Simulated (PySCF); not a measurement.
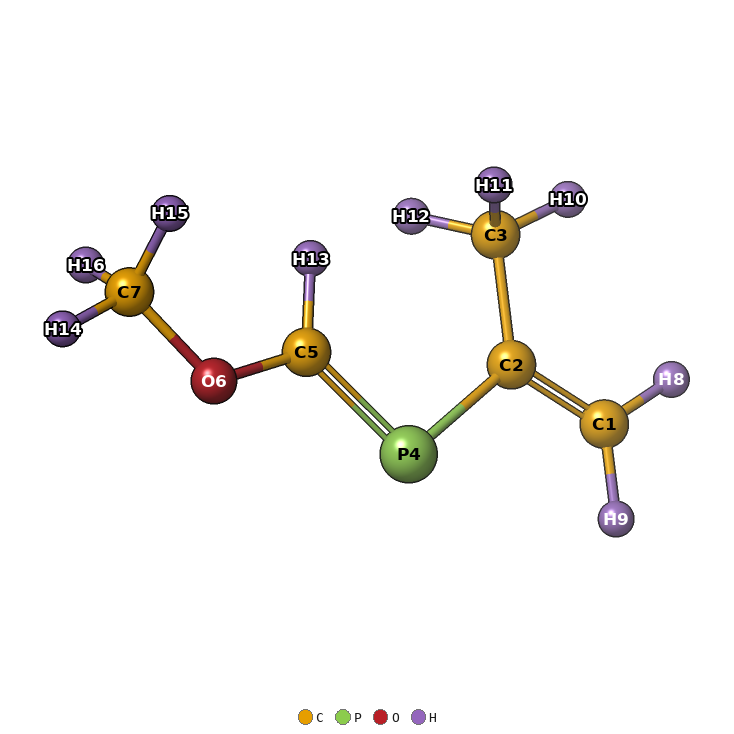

The geometry was computed by an optimisation with PBE0-D3(BJ)/def2-SVP. No frequency run is at hand to confirm it as a minimum. Electric field gradients from the ground-state density, B3LYP/pcJ-1 (PySCF 2.14.0), non-relativistic apart from any core potentials.

Give the largest field-gradient component, the quadrupole coupling constant and the asymmetry for 17O at O6 (Q = −25.6 mb), 2H at H8 (Q = 2.86 mb), 2H at H9 (Q = 2.86 mb), 2H at H10 (Q = 2.86 mb), 2H at H11 (Q = 2.86 mb).

| atom | V_zz (a.u.) | e²qQ/h (MHz) | η |
| --- | --- | --- | --- |
| O6 | 1.852 | −11.14 | 0.52 |
| H8 | 0.294 | 0.198 | 0.08 |
| H9 | 0.291 | 0.196 | 0.08 |
| H10 | 0.282 | 0.189 | 0.05 |
| H11 | 0.278 | 0.187 | 0.03 |

Time and hardware: the B3LYP/pcJ-1 indirect spin-spin coupling run behind this (16 atoms in its input) needed 73 s (wall time) on one thread of Arm Neoverse V2, with a peak memory of 1.2 GiB. The host was shared with other jobs, which can slow a run.
